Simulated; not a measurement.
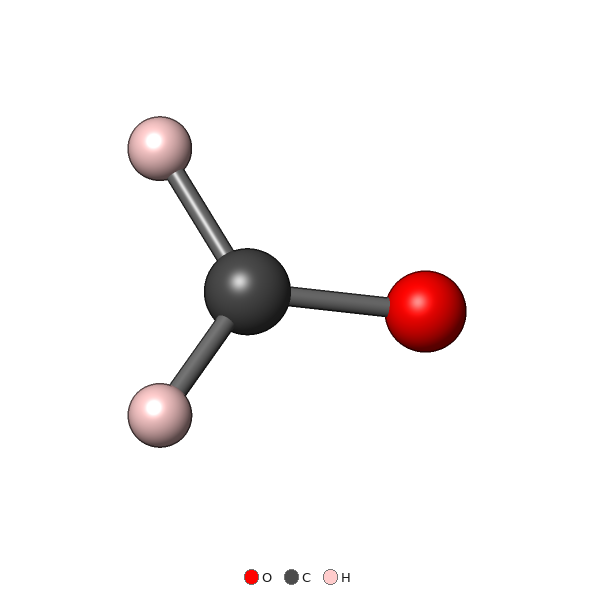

A ball-and-stick model of a molecule.

Computed geometry: PBE0-D4/def2-TZVP optimisation.

Describe the molecule.

It has 4 atoms: 1 carbon, 2 hydrogen and 1 oxygen (CH2O). The point group is C2v. All atoms lie on one plane. Coordination: 1 C trigonal planar.

More results for the same structure follow; atom numbers are the same in all pictures, views and colours differ.

### Electronic properties

Level of theory: RKS PBE0-D4/def2-TZVPP.

Give the HOMO energy (Kohn–Sham orbital) at this level.

Answer. −7.82 eV.

What is the HOMO–LUMO gap?

Answer. 6.56 eV.

### Vibrations

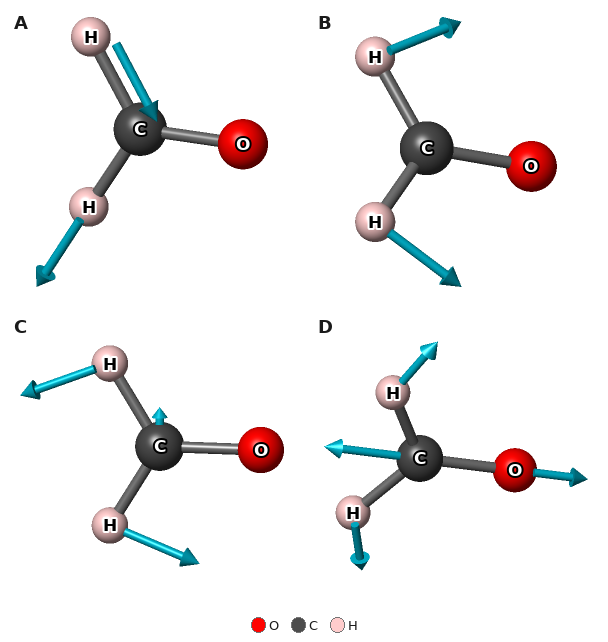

4 normal modes of one molecule or complex, as arrows. Harmonic vibrations computed with RKS PBE0-D4/def2-TZVP at a stationary point of the same level.

Match the panels to the wavenumbers 1267 cm⁻¹, 1532 cm⁻¹, 1853 cm⁻¹, 2960 cm⁻¹.

Answer. A: 2960 cm⁻¹, out-of-phase stretching of 2 C–H bonds
B: 1532 cm⁻¹, H–C–H bending
C: 1267 cm⁻¹, H–C–O bending
D: 1853 cm⁻¹

### Charges

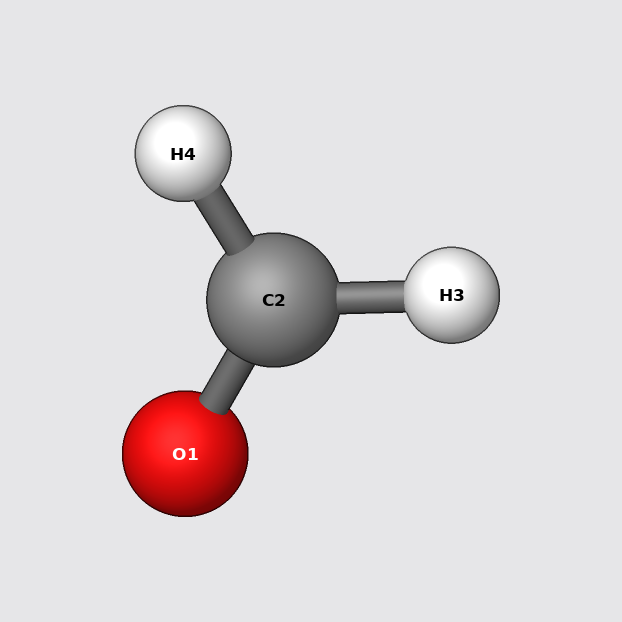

The questions are on Mulliken charges. Method: RKS PBE0-D4/def2-TZVP.

List the Mulliken charges.

```tsv
atom	value (e)
O1	−0.24
C2	0.06
H3	0.09
H4	0.09
```

Mulliken values depend strongly on the basis set and can even reverse the polarity of a bond.

Wall time of the runs with 4 atoms in the input: PBE0-D4/def2-TZVPP, 0.25 s; PBE0-D4/def2-TZVP relaxation, 1.6 s; PBE0-D4/def2-TZVP vibrational analysis, 3 s. They ran on 4 threads (processor not recorded). Each time covers all that its run computed. The program was a development build.
